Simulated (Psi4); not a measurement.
# UMP3/cc-pVTZ run of C3H2 (SMILES [CH]C#C)

What is the energy change on altering one bond length of C3H2 at UMP3/cc-pVTZ? 

The calculation is run with Psi4 1.11.

**1. Starting point**

C3H2: 5 atoms, total charge 0, spin state triplet. As SMILES, `[CH]C#C`. The coordinates come from a GFN2-xTB relaxation.

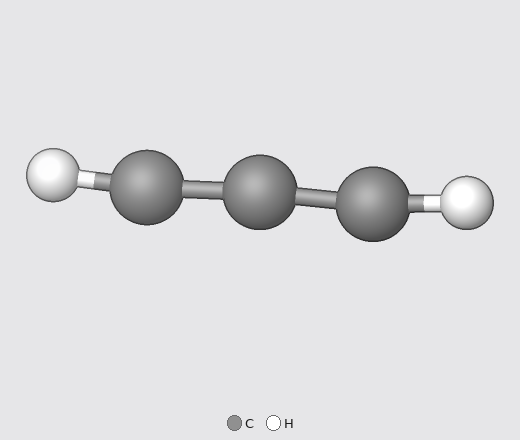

The structure, seen from a chosen angle (carbon grey, hydrogen white).

**2. A single-point energy at UMP3/cc-pVTZ**

Contents of job.dat:

```
memory 1600 mb

molecule {
  0 3
  C     -0.923870     0.606990    -0.606140
  C      0.000820     0.001660     0.001450
  C      0.873340    -0.679490     0.607010
  H     -1.628170     1.198600    -1.108000
  H      1.677880    -1.127760     1.105670
  symmetry c1
  no_reorient
  no_com
}

set globals {
  basis           cc-pVTZ
  reference       uhf
  puream          true
  e_convergence   1e-09
  d_convergence   1e-08
  scf_type        pk
  num_frozen_docc 3
  maxiter         200
  mp_type         conv
}

energy("mp3")
print_variables()
```

On the command line:

```sh
$ psi4 job.dat job.out -n 1
```

job.out:

```text
[...]
  Running in c1 symmetry.
[...]
  Nuclear repulsion =   48.471825218388609
[...]
  Multiplicity = 3
[...]
  Nalpha       = 11
  Nbeta        = 9
[...]
    Number of basis functions: 118
[...]
   @UHF iter   1:  -114.58204517269526   -9.92756e-01   2.53321e-03 DIIS/ADIIS
[...]
   @UHF iter  13:  -114.67008847310798   -1.68683e-11   8.81375e-09 DIIS
[...]
   @S^2 Observed:                2.341475475E+00
[...]
    Orbital Energies [Eh]
    ---------------------
    Alpha Occupied:
       1A    -11.260124     2A    -11.260027     3A    -11.229411
       4A     -1.084914     5A     -0.987901     6A     -0.751681
       7A     -0.696493     8A     -0.507261     9A     -0.507202
      10A     -0.369487    11A     -0.367768
    Alpha Virtual:
      12A      0.149732    13A      0.158342    14A      0.238047
      15A      0.244235    16A      0.299604    17A      0.360214
      18A      0.393339    19A      0.412744    20A      0.413243
      21A      0.441759    22A      0.451967    23A      0.516627
      24A      0.552355    25A      0.637932    26A      0.642964
[...]
  @UHF Final Energy:  -114.67008847310798
   => Energetics <=
    Nuclear Repulsion Energy =             48.4718252183886094
    One-Electron Energy =                -249.3614670585301951
    Two-Electron Energy =                  86.2195533670336118
    Total Energy =                       -114.6700884731079810
  UHF NO Occupations:
  HONO-2 :    9  A 1.9193265
  HONO-1 :   10  A 1.0000000
[...]
 Multipole Moments:
 ------------------------------------------------------------------------------------
     Multipole            Electronic (a.u.)      Nuclear  (a.u.)        Total (a.u.)
 ------------------------------------------------------------------------------------
 L = 1.  Multiply by 2.5417464519 to convert [e a0] to [Debye]
 Dipole X            :          0.5089203           -0.4696914            0.0392289
 Dipole Y            :          0.7295139           -0.6693410            0.0601729
 Dipole Z            :         -0.0245537            0.0219019           -0.0026517
 Magnitude           :                                                    0.0718799
[...]
	SCS-MP2 Total Energy (a.u.)        :  -115.03650849026938
	SOS-MP2 Total Energy (a.u.)        :  -115.03133730891263
[...]
	SOS-PI-MP2 Total Energy (a.u.)     :  -115.05912568089759
[...]
	MP2 Total Energy (a.u.)            :  -115.04685085298293
[...]
	SCS-MP3 Total Energy (a.u.)        :  -115.04310485175030
[...]
	MP3 Total Energy (a.u.)            :  -115.07323629890658
[...]
```

Run time: 71 s. Hardware: 1 thread of Intel Xeon Platinum 8488C (Sapphire Rapids), shared host; peak memory 1.6 GiB.

**3. The distorted shape at the same level**

Contents of c3h2.inp:

```
memory 1600 MB

molecule m {
  0 3
  C     -0.571729     0.311193    -0.355217
  C      0.352961    -0.294137     0.252373
  C      1.225481    -0.975287     0.857933
  H     -1.628170     1.198600    -1.108000
  H      2.030021    -1.423557     1.356593
  symmetry c1
}

set {
  basis cc-pVTZ
  reference uhf
  puream true
  e_convergence 1e-09
  d_convergence 1e-08
  scf_type pk
  num_frozen_docc 3
  maxiter 200
  mp_type conv
}

energy("mp3")
print_variables()
```

On the command line:

```sh
$ psi4 -i c3h2.inp -o c3h2.out -n 1
```

c3h2.out:

```text
[...]
  Running in c1 symmetry.
[...]
  Nuclear repulsion =   47.081574395573583
[...]
  Multiplicity = 3
[...]
  Nalpha       = 11
  Nbeta        = 9
[...]
    Number of basis functions: 118
[...]
   @UHF iter   1:  -114.46740787369131   -1.05598e+00   2.85185e-03 ADIIS/DIIS
[...]
   @UHF iter  17:  -114.58230836449846   -5.44276e-12   3.98650e-09 DIIS
[...]
   @S^2 Observed:                2.549649650E+00
[...]
    Orbital Energies [Eh]
    ---------------------
    Alpha Occupied:
       1A    -11.294568     2A    -11.257577     3A    -11.228081
       4A     -1.082940     5A     -0.980315     6A     -0.725948
       7A     -0.604255     8A     -0.509048     9A     -0.508836
      10A     -0.372713    11A     -0.371353
    Alpha Virtual:
      12A      0.078268    13A      0.156357    14A      0.242672
      15A      0.246877    16A      0.311433    17A      0.359402
      18A      0.360806    19A      0.413634    20A      0.414054
      21A      0.440563    22A      0.450509    23A      0.491212
      24A      0.558260    25A      0.635046    26A      0.640368
[...]
  @UHF Final Energy:  -114.58230836449846
   => Energetics <=
    Nuclear Repulsion Energy =             47.0815743955735826
    One-Electron Energy =                -246.6542120016907234
    Two-Electron Energy =                  84.9903292416186957
    Total Energy =                       -114.5823083644984592
  UHF NO Occupations:
  HONO-2 :    9  A 1.8906118
  HONO-1 :   10  A 1.0000000
[...]
 Multipole Moments:
 ------------------------------------------------------------------------------------
     Multipole            Electronic (a.u.)      Nuclear  (a.u.)        Total (a.u.)
 ------------------------------------------------------------------------------------
 L = 1.  Multiply by 2.5417464519 to convert [e a0] to [Debye]
 Dipole X            :          0.1638741           -0.2390667           -0.0751926
 Dipole Y            :         -0.2200865            0.3674130            0.1473265
 Dipole Z            :          0.1446730           -0.2262018           -0.0815289
 Magnitude           :                                                    0.1844071
[...]
	SCS-MP2 Total Energy (a.u.)        :  -114.94003853191343
	SOS-MP2 Total Energy (a.u.)        :  -114.93398671476328
[...]
	SOS-PI-MP2 Total Energy (a.u.)     :  -114.96103889555289
[...]
	MP2 Total Energy (a.u.)            :  -114.95214216621369
[...]
	SCS-MP3 Total Energy (a.u.)        :  -114.94666404309103
[...]
	MP3 Total Energy (a.u.)            :  -114.97864421092410
[...]
```

Run time: 55 s. Hardware: 1 thread of Intel Xeon Platinum 8488C (Sapphire Rapids), shared host; peak memory 1.6 GiB.

**4. What came out**

Level: UMP3/cc-pVTZ, 3 core orbitals frozen.

| quantity | value |
| --- | --- |
| first shape: total energy | -115.07324 Eh |
| first shape: HOMO energy (Hartree–Fock orbitals) (highest over α and β) | -10.01 eV |
| first shape: LUMO energy (Hartree–Fock orbitals) (lowest over α and β) | 2.63 eV |
| first shape: correlation energy (3 core orbitals frozen) | -403.1 mEh |
| first shape: ⟨S²⟩ of the reference determinant | 2.341 |
| distorted shape: total energy | -114.97864 Eh |
| distorted shape: HOMO energy (Hartree–Fock orbitals) (highest over α and β) | -10.11 eV |
| distorted shape: LUMO energy (Hartree–Fock orbitals) (lowest over α and β) | 2.13 eV |
| distorted shape: correlation energy (3 core orbitals frozen) | -396.3 mEh |
| distorted shape: ⟨S²⟩ of the reference determinant | 2.550 |
| energy change with the C1–H4 bond stretched from 1.048 to 1.572 Å | 2.574 eV |

With the C1–H4 bond stretched from 1.048 to 1.572 Å the energy rises by 2.57 eV (59 kcal/mol). The first shape isn't relaxed at this level, so the change isn't measured from a minimum. ⟨S²⟩ (first shape) is 2.34 where a pure triplet has 2.00: the reference is spin-contaminated. ⟨S²⟩ (distorted shape) is 2.55 where a pure triplet has 2.00: the reference is spin-contaminated.
